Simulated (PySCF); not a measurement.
# triplet BrNO at 6 levels

Wanted: a comparison of 6 runs (UHF/STO-3G, UB3LYP/6-31G*, U-wB97M-V/def2-TZVP, U-wB97X/def2-TZVP, UB2PLYP/def2-TZVP, UB3LYP/def2-TZVP) of triplet BrNO. The job is set up through a Python script.

The calculation is run with PySCF 2.14.0.

### 1 The molecule

BrNO: 3 atoms, total charge 0, spin state triplet. SMILES of the parent species: `O=NBr`. The shape is that of a PBE0-D4/def2-TZVP optimisation. That shape belongs to the parent species and isn't relaxed for this state.

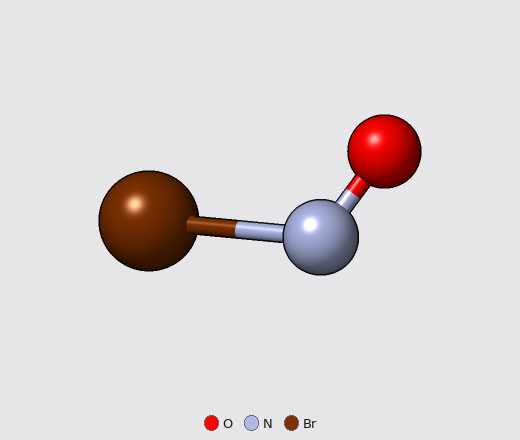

The structure, seen from a chosen angle (oxygen red, nitrogen light blue, bromine brown).

### 2 A single-point energy at UHF/STO-3G (run 1)

Input file run.py:

```python
from pyscf import gto

mol = gto.M(
    atom=[
    ('O', (0.941780, -0.646800, 0.448530)),
    ('N', (-0.044940, -0.636480, -0.092930)),
    ('Br', (-0.896840, 1.283280, -0.355590)),
],
    verbose=3,
    basis='sto-3g',
    max_memory=1860,
    spin=2,
)

hf = mol.UHF()
hf.conv_tol = 1e-10
hf.kernel()
if not hf.converged:
    hf = hf.newton().run(hf.mo_coeff, hf.mo_occ)

energy = hf.e_tot
print('Final energy', energy)
```

Started as:

```sh
$ OMP_NUM_THREADS=1 python run.py
```

Standard output:

```text
WARN: HOMO -0.0770083250486185 >= LUMO -0.418484188675692

converged SCF energy = -2672.13461415853  <S^2> = 2.0964904  2S+1 = 3.0636517
Final energy -2672.134614158531
```

Run time: 1.2 s. Hardware: 1 thread of AMD EPYC 7R43 (Zen 3), shared host; peak memory 0.12 GiB.

### 3 The energy at UB3LYP/6-31G(d) (spherical functions) (run 2)

Input file input.py:

```python
from pyscf import gto, dft

mol = gto.M(
    atom='O 0.941780 -0.646800 0.448530; N -0.044940 -0.636480 -0.092930; Br -0.896840 1.283280 -0.355590',
    basis='6-31g*',
    verbose=4,
    charge=0,
    spin=2,
    max_memory=1860,
)

calc0 = dft.UKS(mol, xc='b3lyp')
calc0.conv_tol = 1e-10
calc0.grids.level = 5
calc0.kernel()
if not calc0.converged:
    calc0 = calc0.newton().run(calc0.mo_coeff, calc0.mo_occ)

etot = calc0.e_tot
print('E = %.10f Eh' % etot)
```

Started as:

```sh
$ OMP_NUM_THREADS=1 python input.py
```

Standard output:

```text
PySCF version 2.14.0

[INPUT] num. atoms = 3
[INPUT] num. electrons = 50
[INPUT] charge = 0
[INPUT] spin (= nelec alpha-beta = 2S) = 2
[INPUT] symmetry False subgroup None
[INPUT] Mole.unit = angstrom
[INPUT] Symbol           X                Y                Z      unit          X                Y                Z       unit  Magmom
[INPUT]  1 O      0.941780000000  -0.646800000000   0.448530000000 AA    1.779706269593  -1.222274857369   0.847598858651 Bohr   0.0
[INPUT]  2 N     -0.044940000000  -0.636480000000  -0.092930000000 AA   -0.084924292038  -1.202772883763  -0.175612248756 Bohr   0.0
[INPUT]  3 Br    -0.896840000000   1.283280000000  -0.355590000000 AA   -1.694781977555   2.425047741132  -0.671967712634 Bohr   0.0

[... 41 lines left out ...]
WARN: HOMO -0.125076553607362 >= LUMO -0.281348097285385
[... 5 lines left out ...]
WARN: HOMO -0.209021012328333 >= LUMO -0.22109214508665
[... 9 lines left out ...]
WARN: HOMO -0.207480286683303 >= LUMO -0.209678113299719
[... 46 lines left out ...]
converged SCF energy = -2703.70055257881  <S^2> = 2.0087068  2S+1 = 3.0057989
E = -2703.7005525788 Eh
```

Wall time 15 s (1 thread of AMD EPYC 7R43 (Zen 3), shared host); peak memory 0.33 GiB.

Runs 3 to 5 aren't shown in full; the table further down has their settings and results.

### 4 A single-point energy at UB3LYP/def2-TZVP (run 6)

Input file calc.py:

```python
from pyscf import gto, dft

mol = gto.Mole()
mol.atom = '''
O      0.941780    -0.646800     0.448530
N     -0.044940    -0.636480    -0.092930
Br    -0.896840     1.283280    -0.355590
'''
mol.charge = 0
mol.spin = 2
mol.basis = 'def2-tzvp'
mol.verbose = 3
mol.max_memory = 1860
mol.build()

mf = dft.UKS(mol, xc='b3lyp')
mf.conv_tol = 1e-10
mf.grids.level = 5
mf.kernel()
if not mf.converged:
    mf = mf.newton().run(mf.mo_coeff, mf.mo_occ)

e_tot = mf.e_tot
print('E = %.10f Eh' % e_tot)
```

Started as:

```sh
$ OMP_NUM_THREADS=1 python calc.py
```

Standard output:

```text
WARN: HOMO -0.128356737186444 >= LUMO -0.275536642735612

WARN: HOMO -0.217935494721019 >= LUMO -0.237113426944816

converged SCF energy = -2704.07410248732  <S^2> = 2.010364  2S+1 = 3.0069014
E = -2704.0741024873 Eh
```

Run time: 31 s. Hardware: 1 thread of AMD EPYC 7R43 (Zen 3), shared host; peak memory 0.58 GiB.

### 5 The series

| run | level | integration grid | nlc grid | frozen core orbitals | energy (Eh) | dipole moment (D) | HOMO energy (eV) | LUMO energy (eV) | wall time |
| --- | --- | --- | --- | --- | --- | --- | --- | --- | --- |
| 1 | UHF/STO-3G | – | – | – | -2672.134614 | 0.33 | -8.44 | 2.84 | 1.2 s |
| 2 | UB3LYP/6-31G* (spherical functions) | 5 | – | – | -2703.700553 | 0.08 | -5.91 | -5.67 | 15 s |
| 3 | U-wB97M-V/def2-TZVP | 5 | 1 | – | -2703.866890 | 0.06 | -8.66 | -3.20 | 1.9 min |
| 4 | U-wB97X/def2-TZVP | 5 | – | – | -2704.038419 | 0.06 | -8.87 | -3.15 | 62 s |
| 5 | UB2PLYP/def2-TZVP | 5 | – | 11 | -2703.575379 | 0.05 | -8.28 | -3.78 | 40 s |
| 6 | UB3LYP/def2-TZVP | 5 | – | – | -2704.074102 | 0.04 | -6.12 | -5.78 | 31 s |

### 6 Summary of results

```
                                 quantity           value
                      run 6: total energy  -2704.07410 Eh
                     run 6: dipole moment          0.04 D
run 6: HOMO energy (highest over α and β)        -6.12 eV
 run 6: LUMO energy (lowest over α and β)        -5.78 eV
                              run 6: ⟨S²⟩           2.010
```

What this shows: The dipole moment runs from 0.04 D (UB3LYP/def2-TZVP) to 0.33 D (UHF/STO-3G). Basis or surroundings differ between these two runs. Totals of different functionals can't be ranked against each other. All runs together took 4.4 min, the longest 1.9 min.
